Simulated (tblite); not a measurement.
## C4H15F3Si4: geometry relaxation (part 1 of 2)

The run: geometry relaxation of C4H15F3Si4. Method and program: GFN2-xTB geometry optimisation, gas phase (tblite 0.8.0).

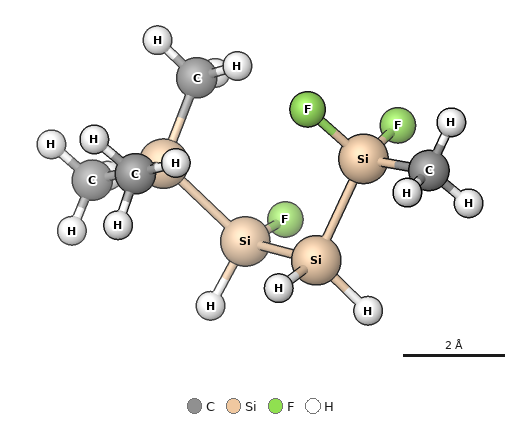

Figure 1. The structure as given in the input (ball-and-stick view, seen at a tilt). Bond lengths as drawn: C–H 1.08 to 1.11 Å, C–Si 1.85 to 1.87 Å, F–Si 1.60 to 1.61 Å, H–Si 1.49 to 1.50 Å and Si–Si 2.28 to 2.31 Å.

## The input
```
{"job": {"xc": "GFN2-xTB", "basis": "xTB", "kind": "relax"}, "charge": 0, "multiplicity": 1}
C      4.055600     1.014600    -1.192200
Si     2.424300     0.174900    -0.945600
F      2.553000    -1.326400    -1.502400
F      1.313200     0.963600    -1.790100
Si     1.868900     0.180500     1.285900
Si    -0.024600    -1.070900     1.492300
F      0.255400    -2.608000     1.141100
Si    -1.779200    -0.284300     0.217000
C     -3.354300    -0.913400     1.007900
C     -1.770200     1.570600     0.216500
C     -1.646400    -0.967900    -1.515300
H      4.850100     0.510500    -0.648000
H      4.009400     2.058400    -0.840000
H      4.323700     1.027400    -2.254000
H      2.976300    -0.349800     2.122000
H      1.623400     1.578500     1.765800
H     -0.457200    -1.004000     2.919500
H     -4.234900    -0.576800     0.442500
H     -3.457400    -0.536400     2.037800
H     -3.376200    -2.002300     1.042000
H     -0.869900     1.970200    -0.267500
H     -2.632200     1.967800    -0.329500
H     -1.797600     1.977700     1.243500
H     -2.513000    -0.673300    -2.117100
H     -1.605500    -2.055400    -1.504600
H     -0.755700    -0.603100    -2.014000
```

The first line tells a small driver script what to run in tblite; the rest is the geometry in Å.

Run on 1 CPU thread, shared host.

Command:
```bash
OMP_NUM_THREADS=1 python <driver script> task.json out
```

## The program's output
```
step      E/eV     max force
  0   -1019.41129    1.376
  1   -1019.52008    0.587
  2   -1019.55655    0.414
  3   -1019.59555    0.563
  4   -1019.65029    0.702
  5   -1019.70152    0.582
  6   -1019.73357    0.365
  7   -1019.75264    0.303
  8   -1019.76773    0.262
  9   -1019.77665    0.185
 10   -1019.78251    0.146
 11   -1019.78694    0.171
 12   -1019.79081    0.178
 13   -1019.79457    0.145
 14   -1019.79789    0.132
 15   -1019.80061    0.142
 16   -1019.80352    0.189
 17   -1019.80727    0.193
 18   -1019.81170    0.191
 19   -1019.81626    0.174
 20   -1019.82029    0.150
 21   -1019.82383    0.176
 22   -1019.82751    0.163
 23   -1019.83119    0.129
 24   -1019.83449    0.153
 25   -1019.83745    0.179
 26   -1019.84017    0.147
 27   -1019.84260    0.103
 28   -1019.84478    0.089
 29   -1019.84666    0.102
 30   -1019.84814    0.104
 31   -1019.84914    0.082
 32   -1019.84970    0.052
 33   -1019.85013    0.054
 34   -1019.85064    0.078
 35   -1019.85123    0.077
 36   -1019.85173    0.063
 37   -1019.85204    0.036
 38   -1019.85204    0.036
 39   -1019.85215    0.026
 40   -1019.85247    0.030
 41   -1019.85256    0.039
 42   -1019.85283    0.043
 43   -1019.85299    0.028
 44   -1019.85317    0.034
 45   -1019.85334    0.037
 46   -1019.85356    0.038
 47   -1019.85383    0.043
 48   -1019.85415    0.038
 49   -1019.85445    0.034
 50   -1019.85467    0.030
 51   -1019.85482    0.033
 52   -1019.85494    0.032
 53   -1019.85508    0.027
 54   -1019.85523    0.036
 55   -1019.85540    0.035
 56   -1019.85556    0.031
 57   -1019.85569    0.032
 58   -1019.85580    0.022
 59   -1019.85589    0.021
 60   -1019.85598    0.021
 61   -1019.85605    0.020
 62   -1019.85612    0.020
 63   -1019.85620    0.020
 64   -1019.85628    0.018
 65   -1019.85636    0.024
 66   -1019.85645    0.024
 67   -1019.85653    0.025
 68   -1019.85662    0.025
 69   -1019.85672    0.028
 70   -1019.85681    0.022
 71   -1019.85692    0.027
 72   -1019.85703    0.029
 73   -1019.85713    0.031
 74   -1019.85724    0.029
 75   -1019.85736    0.030
 76   -1019.85749    0.034
 77   -1019.85764    0.037
 78   -1019.85778    0.033
 79   -1019.85791    0.026
 80   -1019.85803    0.029
 81   -1019.85816    0.031
 82   -1019.85827    0.028
 83   -1019.85838    0.025
 84   -1019.85850    0.037
 85   -1019.85868    0.055
 86   -1019.85894    0.069
 87   -1019.85922    0.060
 88   -1019.85938    0.031
 89   -1019.85946    0.019
 90   -1019.85953    0.029
 91   -1019.85965    0.045
 92   -1019.85985    0.058
 93   -1019.86008    0.052
 94   -1019.86022    0.024
 95   -1019.86030    0.018
 96   -1019.86036    0.029
 97   -1019.86047    0.040
 98   -1019.86064    0.046
 99   -1019.86089    0.041
100   -1019.86115    0.048
101   -1019.86141    0.055
102   -1019.86168    0.058
103   -1019.86200    0.053
104   -1019.86241    0.039
105   -1019.86272    0.039
106   -1019.86294    0.042
107   -1019.86321    0.035
108   -1019.86345    0.038
109   -1019.86366    0.033
110   -1019.86379    0.025
111   -1019.86389    0.024
112   -1019.86399    0.028
113   -1019.86412    0.053
114   -1019.86428    0.047
115   -1019.86450    0.034
116   -1019.86462    0.037
117   -1019.86476    0.028
118   -1019.86487    0.033
119   -1019.86499    0.025
120   -1019.86510    0.025
121   -1019.86521    0.022
122   -1019.86532    0.023
123   -1019.86542    0.021
124   -1019.86550    0.025
125   -1019.86556    0.018
126   -1019.86562    0.015
127   -1019.86567    0.016
128   -1019.86571    0.014
129   -1019.86577    0.013
130   -1019.86582    0.016
131   -1019.86588    0.018
132   -1019.86594    0.016
133   -1019.86599    0.014
134   -1019.86603    0.011
135   -1019.86606    0.011
136   -1019.86610    0.014
137   -1019.86615    0.018
138   -1019.86620    0.016
139   -1019.86625    0.016
140   -1019.86630    0.016
141   -1019.86635    0.021
142   -1019.86641    0.018
143   -1019.86647    0.017
144   -1019.86653    0.017
145   -1019.86658    0.021
146   -1019.86664    0.024
147   -1019.86671    0.019
148   -1019.86676    0.015
149   -1019.86680    0.012
150   -1019.86682    0.014
151   -1019.86684    0.013
152   -1019.86687    0.010
153   -1019.86689    0.009
154   -1019.86692    0.011
155   -1019.86694    0.013
156   -1019.86696    0.014
157   -1019.86699    0.014
158   -1019.86701    0.012
159   -1019.86703    0.011
160   -1019.86704    0.009
161   -1019.86705    0.006
162   -1019.86706    0.005
163   -1019.86707    0.008
164   -1019.86708    0.016
165   -1019.86711    0.021
166   -1019.86714    0.019
167   -1019.86717    0.010
168   -1019.86718    0.008
169   -1019.86720    0.010
170   -1019.86722    0.013
171   -1019.86724    0.011
172   -1019.86725    0.010
173   -1019.86726    0.009
174   -1019.86728    0.014
175   -1019.86729    0.017
176   -1019.86731    0.015
177   -1019.86733    0.009
178   -1019.86734    0.008
179   -1019.86735    0.007
180   -1019.86736    0.011
181   -1019.86739    0.014
182   -1019.86741    0.013
183   -1019.86744    0.010
184   -1019.86746    0.008
185   -1019.86747    0.011
186   -1019.86749    0.013
187   -1019.86751    0.014
188   -1019.86753    0.011
189   -1019.86755    0.010
190   -1019.86757    0.012
191   -1019.86759    0.013
192   -1019.86761    0.009
193   -1019.86763    0.011
194   -1019.86766    0.010
195   -1019.86768    0.015
196   -1019.86770    0.014
197   -1019.86772    0.008
198   -1019.86773    0.008
199   -1019.86775    0.010
200   -1019.86776    0.013
201   -1019.86777    0.012
202   -1019.86779    0.008
203   -1019.86780    0.007
204   -1019.86781    0.008
205   -1019.86783    0.012
206   -1019.86784    0.009
207   -1019.86784    0.005
208   -1019.86785    0.005
209   -1019.86786    0.006
210   -1019.86786    0.006
211   -1019.86787    0.006
212   -1019.86787    0.007
213   -1019.86788    0.007
214   -1019.86789    0.006
215   -1019.86789    0.006
216   -1019.86790    0.006
217   -1019.86790    0.005
218   -1019.86790    0.004
```

## Trajectory as extended XYZ (Å, eV, eV/Å), 12 frames, from step=0 to step=218
```
26
Properties=species:S:1:pos:R:3:forces:R:3 step=0 energy=-1019.41129
C     4.0556    1.0146   -1.1922    0.5850   0.6950  -0.4990
Si    2.4243    0.1749   -0.9456    0.0500  -0.0600   1.1800
F     2.5530   -1.3264   -1.5024   -0.2500   0.0830  -0.3030
F     1.3132    0.9636   -1.7901   -0.1710  -0.1620  -0.3750
Si    1.8689    0.1805    1.2859    0.2560   0.0710   0.1480
Si   -0.0246   -1.0709    1.4923   -0.6150   0.8370   0.7290
F     0.2554   -2.6080    1.1411    0.1150  -0.5340   0.0510
Si   -1.7792   -0.2843    0.2170    0.5310  -0.7950   0.4310
C    -3.3543   -0.9134    1.0079   -0.9990   0.0560   0.3820
C    -1.7702    1.5706    0.2165    0.0900   1.3660   0.1410
C    -1.6464   -0.9679   -1.5153   -0.2930  -0.1640  -0.7980
H     4.8501    0.5105   -0.6480   -0.0300   0.0780  -0.0650
H     4.0094    2.0584   -0.8400    0.1090  -0.4820  -0.2000
H     4.3237    1.0274   -2.2540    0.1480   0.1130   0.2110
H     2.9763   -0.3498    2.1220   -0.0400   0.2380  -0.1800
H     1.6234    1.5785    1.7658    0.1410  -0.4070  -0.1400
H    -0.4572   -1.0040    2.9195    0.1580  -0.3870  -0.2250
H    -4.2349   -0.5768    0.4425    0.1670  -0.1820   0.2810
H    -3.4574   -0.5364    2.0378   -0.0240  -0.2230  -0.4350
H    -3.3762   -2.0023    1.0420   -0.0560   0.1560   0.0450
H    -0.8699    1.9702   -0.2675   -0.3020  -0.0840   0.1570
H    -2.6322    1.9678   -0.3295    0.2180   0.0120   0.1980
H    -1.7976    1.9777    1.2435   -0.0310  -0.1500  -0.5670
H    -2.5130   -0.6733   -2.1171    0.2450  -0.1260   0.0040
H    -1.6055   -2.0554   -1.5046    0.0090   0.0790  -0.0700
H    -0.7557   -0.6031   -2.0140   -0.0090  -0.0300  -0.1000
26
Properties=species:S:1:pos:R:3:forces:R:3 step=19 energy=-1019.81626
C     4.1674    1.0622   -1.2690    0.0140   0.0120  -0.0030
Si    2.5394    0.2142   -0.8514   -0.0690  -0.0200   0.0320
F     2.5146   -1.2357   -1.5533    0.0040   0.0010  -0.0310
F     1.3806    0.9132   -1.7377   -0.0020   0.0070  -0.0220
Si    1.8860    0.1302    1.3392   -0.0290   0.0170   0.1710
Si   -0.1065   -1.0253    1.6442    0.0150  -0.0670   0.0080
F     0.2427   -2.5787    1.2822    0.0060   0.0020  -0.0450
Si   -1.8370   -0.3230    0.2280    0.0050  -0.0400   0.0770
C    -3.4769   -0.9161    1.0003   -0.0500  -0.0230   0.0350
C    -1.7927    1.5818    0.1978   -0.0050   0.0390   0.0150
C    -1.6765   -0.9800   -1.5509    0.0150  -0.0170  -0.0330
H     4.9895    0.5832   -0.7482    0.0840  -0.0240  -0.0510
H     4.1373    2.0944   -0.9378    0.0430   0.0920  -0.0470
H     4.3777    1.0503   -2.3342    0.0530   0.0110  -0.0370
H     3.0747   -0.2774    2.1110   -0.0060  -0.0570   0.0280
H     1.6962    1.5242    1.7953   -0.0220  -0.0210  -0.0230
H    -0.4572   -1.2507    3.0589    0.0160   0.0870  -0.0480
H    -4.3578   -0.5942    0.4555   -0.0140   0.0310  -0.0650
H    -3.5679   -0.5437    2.0152   -0.0460   0.0170   0.0600
H    -3.5005   -1.9997    1.0518   -0.0340  -0.0470  -0.0010
H    -0.8922    1.9411   -0.2872    0.0580   0.0240  -0.0230
H    -2.6345    2.0114   -0.3318   -0.0780  -0.0420  -0.0800
H    -1.8140    1.9906    1.2014    0.0340   0.0430   0.0970
H    -2.5169   -0.6919   -2.1742   -0.0710   0.0260  -0.0030
H    -1.6155   -2.0628   -1.5667    0.0160  -0.0610   0.0020
H    -0.7809   -0.5950   -2.0252    0.0660   0.0080  -0.0150
26
Properties=species:S:1:pos:R:3:forces:R:3 step=39 energy=-1019.85215
C     4.2459    1.0956   -1.3394    0.0070   0.0020  -0.0080
Si    2.6304    0.2705   -0.7990   -0.0010   0.0020  -0.0050
F     2.5752   -1.1661   -1.5323    0.0020  -0.0060   0.0040
F     1.4481    0.9856   -1.6448   -0.0030   0.0110   0.0050
Si    1.9116    0.1030    1.3774   -0.0130   0.0060   0.0110
Si   -0.0992   -1.0414    1.6374    0.0050  -0.0150   0.0060
F     0.2403   -2.5950    1.2755   -0.0030  -0.0060  -0.0110
Si   -1.8764   -0.3582    0.2808    0.0210  -0.0120   0.0070
C    -3.5628   -0.9154    0.9925    0.0020   0.0060  -0.0070
C    -1.8166    1.5478    0.2039   -0.0050  -0.0010   0.0000
C    -1.6919   -0.9927   -1.5080   -0.0010  -0.0060  -0.0040
H     5.1077    0.6225   -0.8780    0.0040  -0.0030   0.0030
H     4.2628    2.1460   -1.0639   -0.0030   0.0030   0.0070
H     4.3734    1.0345   -2.4183   -0.0030  -0.0030  -0.0150
H     3.0531   -0.3542    2.1920    0.0040  -0.0170  -0.0070
H     1.6949    1.4838    1.8535    0.0100   0.0180   0.0150
H    -0.4311   -1.2210    3.0601    0.0070   0.0080   0.0090
H    -4.3909   -0.5618    0.3843   -0.0100  -0.0010   0.0000
H    -3.7098   -0.5337    1.9989   -0.0020   0.0010  -0.0040
H    -3.6311   -1.9985    1.0414    0.0020   0.0050  -0.0010
H    -0.9148    1.8806   -0.3015   -0.0060   0.0200   0.0060
H    -2.6623    1.9428   -0.3502   -0.0040   0.0240   0.0080
H    -1.8299    2.0014    1.1906   -0.0100   0.0040   0.0000
H    -2.5336   -0.6909   -2.1257    0.0000  -0.0130  -0.0160
H    -1.6215   -2.0753   -1.5515   -0.0010  -0.0090   0.0080
H    -0.7926   -0.5872   -1.9624    0.0020  -0.0160  -0.0120
26
Properties=species:S:1:pos:R:3:forces:R:3 step=59 energy=-1019.85589
C     4.2462    1.0981   -1.3461   -0.0030  -0.0040  -0.0010
Si    2.6274    0.2875   -0.7922   -0.0030   0.0000   0.0070
F     2.5582   -1.1537   -1.5163    0.0030   0.0090  -0.0050
F     1.4448    1.0073   -1.6345    0.0030   0.0050   0.0100
Si    1.9199    0.1059    1.3873    0.0020   0.0010   0.0070
Si   -0.0989   -1.0276    1.6333   -0.0020  -0.0020  -0.0130
F     0.2301   -2.5799    1.2558    0.0040  -0.0030   0.0020
Si   -1.8697   -0.3455    0.2651   -0.0170   0.0060  -0.0110
C    -3.5568   -0.9040    0.9753    0.0080   0.0020   0.0000
C    -1.8328    1.5638    0.2113   -0.0010  -0.0150   0.0010
C    -1.6876   -1.0219   -1.5107    0.0050   0.0030   0.0110
H     5.1072    0.6161   -0.8922    0.0020  -0.0080  -0.0060
H     4.2777    2.1480   -1.0694   -0.0100   0.0000  -0.0030
H     4.3607    1.0347   -2.4265    0.0080   0.0050  -0.0040
H     3.0556   -0.4019    2.1804    0.0040  -0.0010  -0.0050
H     1.7391    1.4799    1.8988    0.0080  -0.0030   0.0030
H    -0.4216   -1.2144    3.0572   -0.0100   0.0010   0.0050
H    -4.3876   -0.5567    0.3664    0.0080  -0.0050   0.0030
H    -3.7039   -0.5174    1.9799   -0.0120  -0.0040  -0.0020
H    -3.6197   -1.9871    1.0297   -0.0090   0.0050   0.0030
H    -0.9337    1.9228   -0.2810   -0.0130   0.0040   0.0030
H    -2.6832    1.9625   -0.3337    0.0110  -0.0050   0.0000
H    -1.8571    1.9919    1.2098    0.0010   0.0090  -0.0140
H    -2.5258   -0.7374   -2.1421    0.0090  -0.0020   0.0120
H    -1.6260   -2.1066   -1.5144    0.0020   0.0060  -0.0030
H    -0.7836   -0.6420   -1.9778   -0.0010  -0.0040   0.0020
```

The GFN2-xTB geometry optimisation behind this (26 atoms in its input) took 5.2 s of wall time on one thread of Intel Xeon at 2.8 GHz. The machine was shared, so the time is rough.
